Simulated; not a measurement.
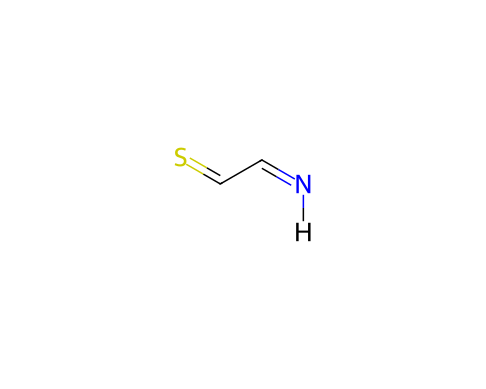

A structural formula.

Transcribe the drawing into SMILES.

[H]/N=C\C=S

Give the formula, hydrogens included.

C2H3NS.

An optimisation with PBE0-D4/def2-TZVP gave a structure of which point group?

Cs. Other conformers may differ.

More results for the same structure follow; atom numbers are the same in all pictures, views and colours differ. The geometry was computed by an optimisation with PBE0-D4/def2-TZVP.

## Shape

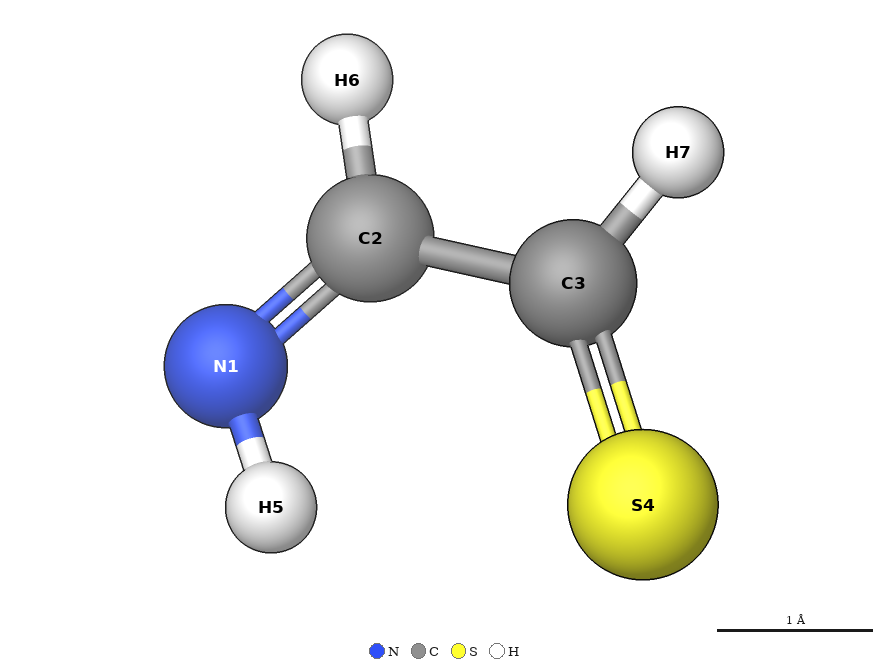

Give these bond angles: C2–N1–H5, N1–C2–C3, N1–C2–H6, C3–C2–H6, C2–C3–S4, C2–C3–H7, S4–C3–H7.

```tsv
angle	degrees
C2–N1–H5	109.1
N1–C2–C3	125.8
N1–C2–H6	118.4
C3–C2–H6	115.7
C2–C3–S4	124.9
C2–C3–H7	115.0
S4–C3–H7	120.1
```

## Dipole moment

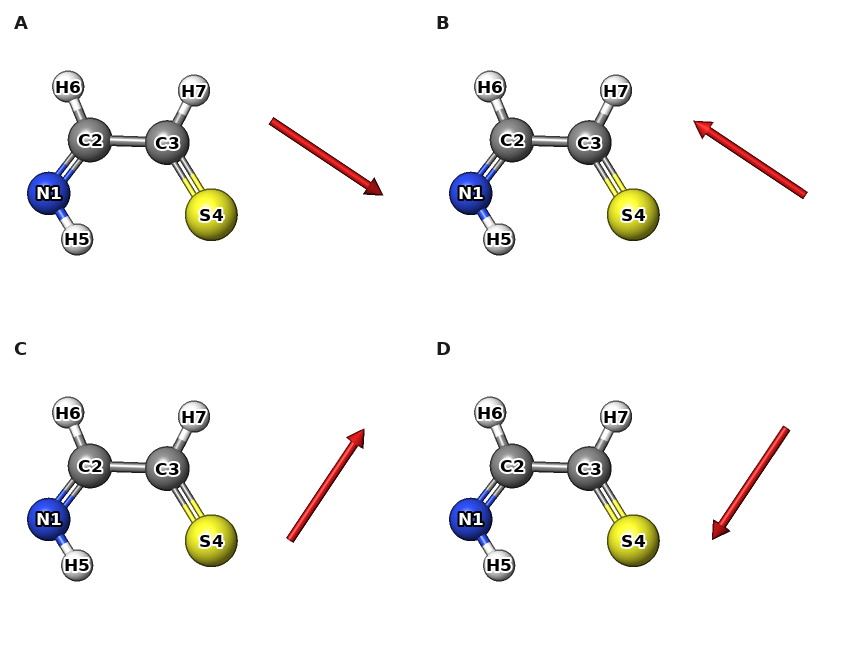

The same molecule four times, each with an arrow. Method: RKS ωB97M-V/def2-TZVPP.

Which arrow points along the dipole moment, from the negative to the positive end?

C. The dipole moment is 1.83 D; it points from the side of H5 to the side of H7 (the outermost atoms at the two ends).

## Thermal motion

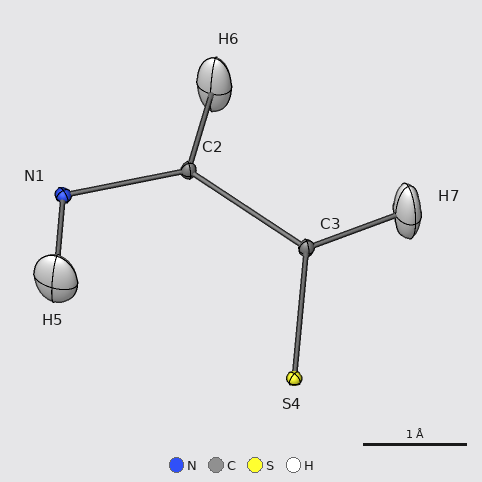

Displacement ellipsoids at the 50 % level, from the internal vibrations of the free molecule (harmonic, no overall translation or rotation; no half-axis is drawn under 0.075 Å). Vibrations computed with RKS PBE0-D4/def2-TZVP. Temperature: 200 K.

Which atom has the largest mean-square displacement?

H6, with U_eq = 0.0297 Å².

Does H6 move more along its bond or across it?

Across it: the root-mean-square amplitude is 0.078 Å along the bond and up to 0.265 Å across, since bending and torsion are softer than stretching.

Give the displacement parameters, one line for each set of equivalent atoms.

```
atom  U_eq (Å²)   rms amplitudes (Å)
  N1     0.0016  0.021, 0.033, 0.056
  C2     0.0024  0.027, 0.037, 0.071
  C3     0.0026  0.031, 0.042, 0.072
  S4    0.00052  0.012, 0.019, 0.033
  H5     0.0261  0.077, 0.143, 0.228
  H6     0.0297  0.078, 0.112, 0.265
  H7     0.0278  0.082, 0.115, 0.252
```

## Levels of theory compared

Program: an electronic-structure code.

Compare HOMO energy (eV) at these levels: B97M-V/def2-TZVPP; BHLYP-D4/def2-TZVPP; HSE06 (plane-wave form)-D4/def2-TZVPP; SPW92 (LDA)/def2-TZVPP; r2SCAN0-D4/def2-TZVPP; revPBE-D4/def2-TZVPP; ωB97M-V/def2-QZVPP; ωB97M-V/def2-SVP.

```csv
level,HOMO energy (eV)
B97M-V/def2-TZVPP,−6.23
BHLYP-D4/def2-TZVPP,−8.32
HSE06 (plane-wave form)-D4/def2-TZVPP,−6.81
SPW92 (LDA)/def2-TZVPP,−6.11
r2SCAN0-D4/def2-TZVPP,−7.36
revPBE-D4/def2-TZVPP,−5.90
ωB97M-V/def2-QZVPP,−9.46
ωB97M-V/def2-SVP,−9.28
```

Run times: 11 timed runs behind this (inputs of 7 atoms) took 1.1 to 80 s of wall time each (median 4.5 s), on 2 threads of Arm Neoverse V1. Of these: revPBE-D4/def2-TZVPP single point, 1.8 s; wB97M-V/def2-SVP single point, 3.6 s; r2SCAN0-D4/def2-TZVPP single point, 4.5 s; wB97M-V/def2-TZVPP single point, 9 s; wB97M-V/def2-QZVPP single point, 16 s; PBE0-D4/def2-TZVP vibrational analysis, 80 s. Launch command: `dft run in.yaml --threads 2 --pin off --events-out ev --progress --plain --max-ram 4352MiB`. This isn't a like-for-like benchmark. The hosts were shared with other jobs. The program was a development build.
